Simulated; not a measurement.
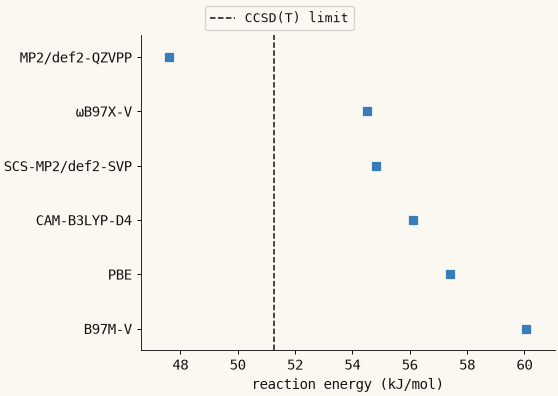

Electronic reaction energy of CH₅BS (BCS) + BH₃S (BS) → CH₅BS₂ (BSCS) + BH₃ (B) (SMILES in brackets) at several levels (functionals in def2-TZVPP unless a basis is named), isolated molecules at PBE0-D4 triple-zeta geometries, minima by their frequencies, no zero-point or thermal terms. The line is frozen-core CCSD(T) at the basis limit (MP2 extrapolated from triple and quadruple zeta, plus CCSD(T) less MP2 in a smaller set). No dispersion term is added to PBE. The distance of MP2/def2-QZVPP and SCS-MP2/def2-SVP to the limit includes basis error.

**Which level comes closest to the line (CCSD(T) limit), and which misses most?**

Closest ωB97X-V (54.5 kJ/mol), against 51.3 kJ/mol; farthest B97M-V (60.1 kJ/mol).

**Give the values.**

```tsv
level	kJ/mol	less CCSD(T) limit
MP2/def2-QZVPP	47.6	−3.7
ωB97X-V	54.5	3.2
SCS-MP2/def2-SVP	54.8	3.5
CAM-B3LYP-D4	56.1	4.9
PBE	57.4	6.1
B97M-V	60.1	8.8
CCSD(T) limit	51.3	0.0
```

Known limits of this run: one conformer of each flexible molecule.
